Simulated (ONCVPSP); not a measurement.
**Pseudopotential generation for Ga: ONCV, PBEsol**

Aim: build the potential from the settings below, then test how well it stands in for the atom: other configurations, scattering, ghost states and the plane-wave cutoff that it needs.

Program: ONCVPSP 4.0.1.1 (patched build). Reference atom: PBEsol, scalar-relativistic, spherical and spin-unpolarised. All values are calculated.

**1. The design**

The settings as typed:

```json
{
 "element": "gallium (Ga, Z = 31)",
 "type": "optimised norm-conserving Vanderbilt (ONCV)",
 "frozen core": "[Ar]",
 "valence charge": "13",
 "reference configuration": "3d10 4s1.75 4p1.25",
 "partial waves": "4s: rc 2.10 bohr, ncon 4, nbas 8, qcut 2.6 1/bohr, 3 projectors, debl 1.4 Ha; 4p: rc 2.00 bohr, ncon 4, nbas 7, qcut 4.2 1/bohr, 1 projector; 3d: rc 0.70 bohr, ncon 4, nbas 7, qcut 16 1/bohr, 2 projectors, debl 3.1 Ha",
 "local potential": "polynomial inside 0.45 bohr (lpopt 5, dvloc0 0 Ha)",
 "core correction": "Teter function, fcfact 1.5, rcfact 1.65"
}
```

The nodes and maxima of the atom's own shells, from an earlier all-electron run, set the scale for the radii.

All-electron outer shells of the reference configuration (PBEsol, scalar-relativistic, ld1.x):

```json
{"shell": "3s", "level (eV)": "-148.28", "outermost node (bohr)": "0.27", "outermost maximum (bohr)": "0.56"}
{"shell": "3p", "level (eV)": "-99.19", "outermost node (bohr)": "0.24", "outermost maximum (bohr)": "0.56"}
{"shell": "3d", "level (eV)": "-19.65", "outermost node (bohr)": "–", "outermost maximum (bohr)": "0.53"}
{"shell": "4s", "level (eV)": "-9.25", "outermost node (bohr)": "0.81", "outermost maximum (bohr)": "1.90"}
{"shell": "4p", "level (eV)": "-2.78", "outermost node (bohr)": "0.87", "outermost maximum (bohr)": "2.50"}
```

**2. The generation run**

The input, Ga.dat:

```
# ATOM AND REFERENCE CONFIGURATION
# atsym  z   nc   nv     iexc    psfile
  Ga 31.00    5    3  -116133      upf
#
#   n    l    f
    1    0    2.00
    2    0    2.00
    2    1    6.00
    3    0    2.00
    3    1    6.00
    3    2   10.00
    4    0    1.75
    4    1    1.25
#
# PSEUDOPOTENTIAL AND OPTIMIZATION
# lmax
    2
#
#   l,   rc,      ep,       ncon, nbas, qcut
    0    2.10    0.00    4    8    2.60
    1    2.00    0.00    4    7    4.20
    2    0.70    0.00    4    7   16.00
#
# LOCAL POTENTIAL
# lloc, lpopt,  rc(5),   dvloc0
    4    5    0.45    0.00
#
# VANDERBILT-KLEINMAN-BYLANDER PROJECTORs
# l, nproj, debl
    0    3    1.40
    1    1    3.60
    2    2    3.10
#
# MODEL CORE CHARGE
# icmod, fcfact, rcfact
    3    1.50    1.65
#
# LOG DERIVATIVE ANALYSIS
# epsh1, epsh2, depsh
   -2.00    5.00    0.02
#
# OUTPUT GRID
# rlmax, drl
    6.00    0.01
#
# TEST CONFIGURATIONS
# ncnf
    4
# nvcnf
#   n    l    f
    3
    3    2   10.00
    4    0    2.00
    4    1    1.00
#
    3
    3    2   10.00
    4    0    2.00
    4    1    0.00
#
    3
    3    2   10.00
    4    0    1.00
    4    1    0.00
#
    3
    3    2    9.00
    4    0    2.00
    4    1    1.00
#
```

Command:

```
$ oncvpsp.x < Ga.dat > Ga.out
```

What the program wrote to Ga.out (without the consistency checks and plot data):

```text
ONCVPSP  (Optimized Norm-Conservinng Vanderbilt PSeudopotential)
scalar-relativistic version 4.0.1.1, modified

#   n    l    f        energy (Ha)
    1    0    2.00    -3.7563839E+02
    2    0    2.00    -4.6366530E+01
    2    1    6.00    -4.0377125E+01
    3    0    2.00    -5.4493467E+00
    3    1    6.00    -3.6451143E+00
    3    2   10.00    -7.2231281E-01
    4    0    1.75    -3.4012937E-01
    4    1    1.25    -1.0218277E-01

Reference configufation results
  iterations    30
  all-electron total energy (Ha)   -1.94239994D+03

Begin loop to  construct optimized pseudo wave functions
and semi-local pseudopoentials for all angular momenta

   Wellstate for l =  0  n =  6
     eigenvalue =   1.0599
     asymptotic potential =   1.5599
     half-point radius =  5.4320

   Wellstate for l =  0  n =  6
     eigenvalue =   2.4599
     asymptotic potential =   2.9599
     half-point radius =  3.6329

Calculating optimized projector #   1

 for l=   0

    Fraction of norm inside rc  0.459164
    Optimizing pswf for qcut=   2.61 a_B^-1,  ecut=   3.40 Ha
    Residual kinetic energy error=  9.01D-03 Ha

    Energy error per electron        Cutoff
         Ha          eV             Ha
         0.01000     0.27211        3.28
         0.00100     0.02721       24.10
         0.00010     0.00272       38.55
         0.00001     0.00027       49.28

Calculating optimized projector #   2

 for l=   0

    Fraction of norm inside rc  0.107651
    Optimizing pswf for qcut=   2.61 a_B^-1,  ecut=   3.40 Ha
    Residual kinetic energy error=  2.53D-02 Ha

    Energy error per electron        Cutoff
         Ha          eV             Ha
         0.01000     0.27211        4.20
         0.00100     0.02721       11.64
         0.00010     0.00272       32.47
         0.00001     0.00027       41.77

Calculating optimized projector #   3

 for l=   0

    Fraction of norm inside rc  0.139401
    Optimizing pswf for qcut=   2.61 a_B^-1,  ecut=   3.40 Ha
    Residual kinetic energy error=  1.63D-01 Ha

    Energy error per electron        Cutoff
         Ha          eV             Ha
         0.01000     0.27211        7.98
         0.00100     0.02721       18.86
         0.00010     0.00272       39.52
         0.00001     0.00027       63.64

Calculating optimized projector #   1

 for l=   1

    Fraction of norm inside rc  0.169904
    Optimizing pswf for qcut=   4.20 a_B^-1,  ecut=   8.81 Ha
    Residual kinetic energy error=  6.97D-05 Ha

    Energy error per electron        Cutoff
         Ha          eV             Ha
         0.01000     0.27211        1.44
         0.00100     0.02721        5.22
         0.00010     0.00272        8.40
         0.00001     0.00027       21.92

   Wellstate for l =  2  n =  5
     eigenvalue =   2.3777
     asymptotic potential =   2.8777
     half-point radius =  3.0348

Calculating optimized projector #   1

 for l=   2

    Fraction of norm inside rc  0.496467
    Optimizing pswf for qcut=  16.00 a_B^-1,  ecut= 128.07 Ha
    Residual kinetic energy error=  5.99D-03 Ha

    Energy error per electron        Cutoff
         Ha          eV             Ha
         0.01000     0.27211      121.09
         0.00100     0.02721      298.17
         0.00010     0.00272      364.45
         0.00001     0.00027      507.68

Calculating optimized projector #   2

 for l=   2

    Fraction of norm inside rc  0.043033
    Optimizing pswf for qcut=  16.00 a_B^-1,  ecut= 128.07 Ha
    Residual kinetic energy error=  1.26D-03 Ha

    Energy error per electron        Cutoff
         Ha          eV             Ha
         0.01000     0.27211      103.69
         0.00100     0.02721      130.35
         0.00010     0.00272      213.94
         0.00001     0.00027      349.92

Construct Vanderbilt / Kleinmman-Bylander projectors

B matrix Hermiticity error, ll=   0
   1   2   -6.1461E-05
   1   3   -1.4982E-04
   2   3   -6.1289E-05

  Orthonormal projector coefficients  2.7298E+01  5.2733E+00  1.7420E+00

B matrix Hermiticity error, ll=   2
   1   2   -4.2944E-04

  Orthonormal projector coefficients -2.6551E+01 -9.4593E+00

Model core correction analysis
  based on d2Exc/dn_idn_j

d2excae - all-electron derivatives

   -3.048930D-02   -6.260587D-03   -2.581066D-03
   -6.259750D-03   -3.328988D-02   -2.498041D-02
   -2.580809D-03   -2.497657D-02   -2.912742D-02

d2excps - pseudofunction derivatives with no core correction

   -4.997933D-02   -7.574403D-03   -2.628201D-03
   -7.573580D-03   -3.278986D-02   -2.499568D-02
   -2.627969D-03   -2.499227D-02   -2.918183D-02

rms 2nd derivative error    6.528329E-03

rmatch, rhocmatch    0.7841   15.3921

Teter function model core charge with specified parameters

d2excps - pseudofunction derivatives with core correction

   -4.135308D-02   -6.802216D-03   -2.481628D-03
   -6.801425D-03   -3.257579D-02   -2.494712D-02
   -2.481392D-03   -2.494327D-02   -2.917450D-02

rms 2nd derivative error    3.638416E-03

Pseudoatom total energy  -77.740817

Diagnostic tests using Vanderbilt-Kleinman-Bylander pseudopotentials
  1 or more projectors used as specified by nproj input data

   l    rcore       rmatch      e in        delta e   norm test  slope test

   0   2.1039351   2.1678152  -0.3401294  -0.0000013   1.0000307   1.0000415
   0   2.1039351   2.1678152   1.0598706   0.0000004   1.0001517   1.0001517
   0   2.1039351   2.1678152   2.4598706   0.0000309   1.0001970   1.0001970

   1   2.0056193   2.0665143  -0.1021828   0.0000006   1.0000038   0.9999993

   2   0.7040474   0.7254238  -0.7223128   0.0000245   1.0002065   1.0001718
   2   0.7040474   0.7254238   2.3776872  -0.0000743   1.0005873   1.0005873

 Testing for bound ghosts
   n   l    E NL Schr. Eq   E Basis Diag.   E Cutoff

       0                      -15.692854     78.49  WARNING - GHOST(-)
   1   0       -0.340131       -0.338025     78.49

       1                       -9.352091     37.84  WARNING - GHOST(-)
   2   1       -0.102182       -0.078719     37.84

   3   2       -0.722288       -0.662523    519.40

 Testing for highly-localized positive-energy ghosts
       l    <radius>/rc     E Basis Diag.   E Cutoff

       0        0.943537        8.381689     78.49  WARNING - GHOST(+)

Test configuration 0

   n   l     f        eae           eps        diff
   1   0  2.0000 -375.63838889
   2   0  2.0000  -46.36653016
   2   1  6.0000  -40.37712480
   3   0  2.0000   -5.44934669
   3   1  6.0000   -3.64511434
   3   2 10.0000   -0.72231281   -0.72228829    2.45D-05
   4   0  1.7500   -0.34012937   -0.34013066   -1.30D-06
   4   1  1.2500   -0.10218277   -0.10218217    6.03D-07

    Total energies and differences
      AE_ref= -1.94239994D+03  AE_tst= -1.94239994D+03  dif=  0.00D+00
      PS_ref= -7.77408170D+01  PS_tst= -7.77408170D+01  dif=  2.27D-13
      PSP excitation error= -2.27D-13

Test configuration 1

   n   l     f        eae           eps        diff
   1   0  2.0000 -375.61965393
   2   0  2.0000  -46.34864928
   2   1  6.0000  -40.35920948
   3   0  2.0000   -5.43072042
   3   1  6.0000   -3.62649692
   3   2 10.0000   -0.70419174   -0.70344205    7.50D-04
   4   0  2.0000   -0.32937413   -0.32927441    9.97D-05
   4   1  1.0000   -0.09447944   -0.09451227   -3.28D-05

    Total energies and differences
      AE_ref= -1.94239994D+03  AE_tst= -1.94245904D+03  dif= -5.91D-02
      PS_ref= -7.77408170D+01  PS_tst= -7.77999088D+01  dif= -5.91D-02
      PSP excitation error= -1.08D-05

Test configuration 2

   n   l     f        eae           eps        diff
   1   0  2.0000 -375.92733777
   2   0  2.0000  -46.65355864
   2   1  6.0000  -40.66447422
   3   0  2.0000   -5.73608184
   3   1  6.0000   -3.93199529
   3   2 10.0000   -1.00907077   -1.00565584    3.41D-03
   4   0  2.0000   -0.60131681   -0.60121816    9.86D-05

    Total energies and differences
      AE_ref= -1.94239994D+03  AE_tst= -1.94225032D+03  dif=  1.50D-01
      PS_ref= -7.77408170D+01  PS_tst= -7.75910545D+01  dif=  1.50D-01
      PSP excitation error= -1.38D-04

Test configuration 3

   n   l     f        eae           eps        diff
   1   0  2.0000 -376.37605627
   2   0  2.0000  -47.09223196
   2   1  6.0000  -41.10399110
   3   0  2.0000   -6.17882276
   3   1  6.0000   -4.37474556
   3   2 10.0000   -1.44746884   -1.44462059    2.85D-03
   4   0  1.0000   -0.95668758   -0.95770862   -1.02D-03

    Total energies and differences
      AE_ref= -1.94239994D+03  AE_tst= -1.94147356D+03  dif=  9.26D-01
      PS_ref= -7.77408170D+01  PS_tst= -7.68138553D+01  dif=  9.27D-01
      PSP excitation error= -5.83D-04

Test configuration 4

   n   l     f        eae           eps        diff
   1   0  2.0000 -376.33193440
   2   0  2.0000  -47.09367464
   2   1  6.0000  -41.10126073
   3   0  2.0000   -6.11857165
   3   1  6.0000   -4.30653983
   3   2  9.0000   -1.35728092   -1.37022962   -1.29D-02
   4   0  2.0000   -0.71135253   -0.71276602   -1.41D-03
   4   1  1.0000   -0.40894435   -0.40506854    3.88D-03

    Total energies and differences
      AE_ref= -1.94239994D+03  AE_tst= -1.94144070D+03  dif=  9.59D-01
      PS_ref= -7.77408170D+01  PS_tst= -7.67758758D+01  dif=  9.65D-01
      PSP excitation error= -5.70D-03
```

Wall time 5.9 s (1 thread of Neoverse-N1, shared host).

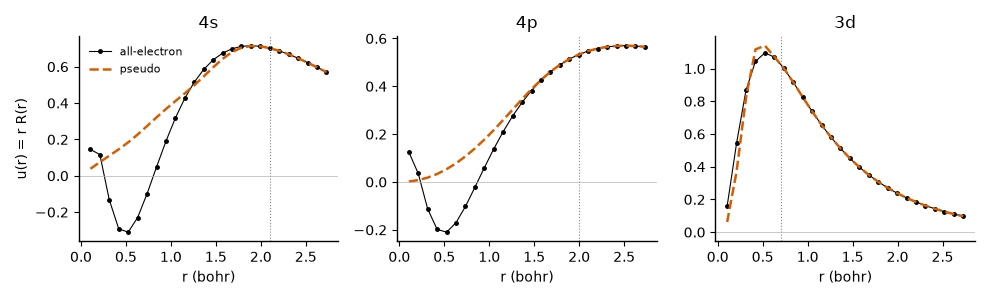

All-electron and pseudo partial waves (4s, 4p, 3d), with the matching radii dotted. The curves join 26 sampled radii, too few to resolve the innermost nodes.

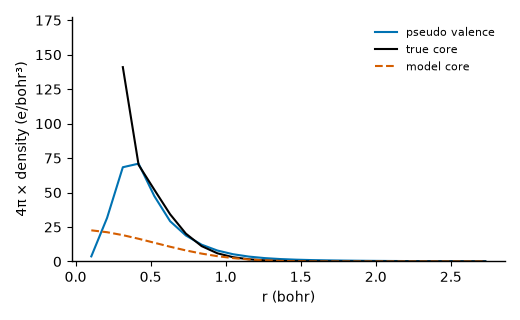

Valence density, true core and model core. The true core is left out near the nucleus, where the program caps it.

**3. Transferability, from the output's test configurations**

Energies count from the reference configuration 3d10 4s1.75 4p1.25; the error is all-electron less pseudo.

```csv
valence configuration,charge,ΔE all-electron (eV),error AE − PS (meV)
3d10 4s2 4p1,0,-1.608,-0.3
3d10 4s2 4p0,+1,4.071,-3.8
3d10 4s1 4p0,+2,25.208,-16
3d9 4s2 4p1,+1,26.102,-155
```

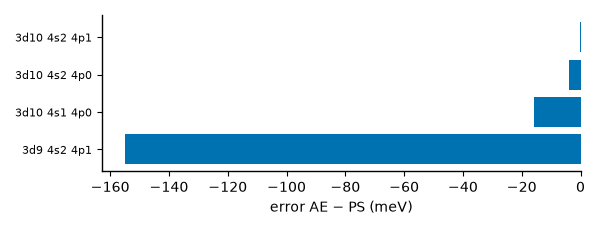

Error of the potential in each test configuration.

**4. Logarithmic derivatives**

Taken from the files of the generation run. The phase is arctan(r·R′/R) of the radial function R, unwrapped, with energies in Ha. A pole is an energy at which the radial function vanishes at the test radius. The pseudo phase is shifted by a multiple of π to meet the all-electron one at the reference energy. Levels narrower than the energy grid can be missing from the poles. The last column is the largest difference on the grid between −0.5 and +0.5 Ha.

| channel | radius (bohr) | reference (Ha) | poles AE | poles PS | window around the reference with phases within 0.05 rad (Ha) | largest difference near zero (rad) |
| --- | --- | --- | --- | --- | --- | --- |
| s | 2.13 | -0.34 | 0.95 | 0.95 | the whole range | 0.000 |
| p | 2.03 | -0.10 | 1.96 | 1.68 | below 1.8 | 0.006 |
| d | 0.71 | -0.72 | none | none | the whole range | 0.000 |

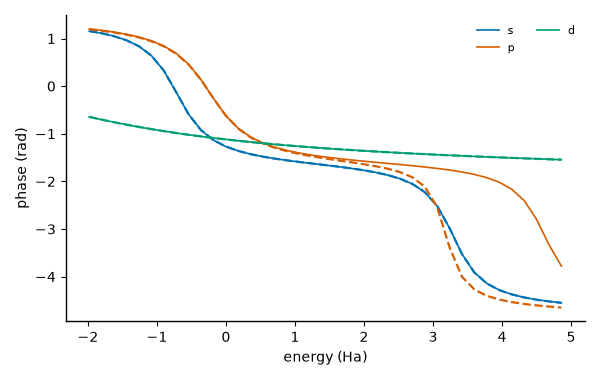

All-electron (solid) and pseudo (dashed) phases against energy.

**5. Convergence and ghost test**

Read off the output, the cutoffs (Ha) at which the residual kinetic energy of the hardest occupied pseudo-wave falls to 1 and 0.1 mHa per electron: 298 Ha and 364 Ha.

The program's own ghost test: GHOST(-) flagged for s at -427.0 eV, p at -254.5 eV; GHOST(+) flagged for s at 228.1 eV.

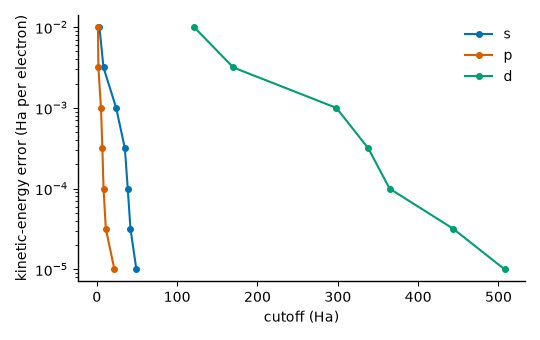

Convergence profile of the first projector's wave in each channel.

**6. Results**

```
                                                quantity                             value
  cutoffs for 1 and 0.1 mHa per electron, occupied waves                 298 Ha and 364 Ha
                                            bound ghosts  s at -427.02 eV, p at -254.48 eV
                                          GHOST(+) flags                       s at 228 eV
                            largest test error (AE − PS)         -155 meV, for 3d9 4s2 4p1
largest phase difference near zero energy, channels read                         0.006 rad
 rms error of d²Exc/dn², without and with the model core                 6.53 and 3.64 mHa
```

In words: It has a bound ghost (s, p), a state that the atom doesn't have, and that rules the file out. By total energies transferability is poor: the largest error is 155 meV on 26.1 eV, for 3d9 4s2 4p1. It counts as very hard, with 298 Ha needed at the looser tolerance. At the looser tolerance the 3d wave is the slowest; 4s needs 24 Ha. Near zero energy the phases of the channels with partial waves agree within 0.006 rad. The program also flags highly localised states, GHOST(+) (s).
